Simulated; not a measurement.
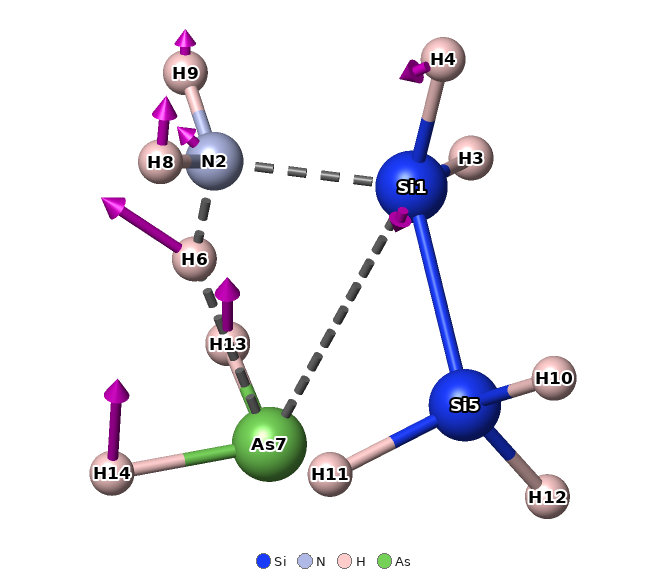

The arrows show one normal mode. Broken sticks mark bonds that form or break. Harmonic vibrations computed with RKS PBE0-D4/def2-TZVP at a stationary point of the same level. It is a saddle point of order 1.

Estimate its harmonic wavenumber.

154i cm⁻¹; it is mode 1 of 36 counted from the lowest. It is the reaction coordinate: Si1–As7 forms (3.31 Å), N2–H6 forms (1.10 Å), Si1–N2 breaks (1.86 Å), H6–As7 breaks (2.18 Å), or the reverse.

Cost: the PBE0-D4/def2-TZVP vibrational analysis behind this (14 atoms in its input) took 2.9 min on 8 threads of Arm Neoverse V1. The host was shared, and the program was a development build.
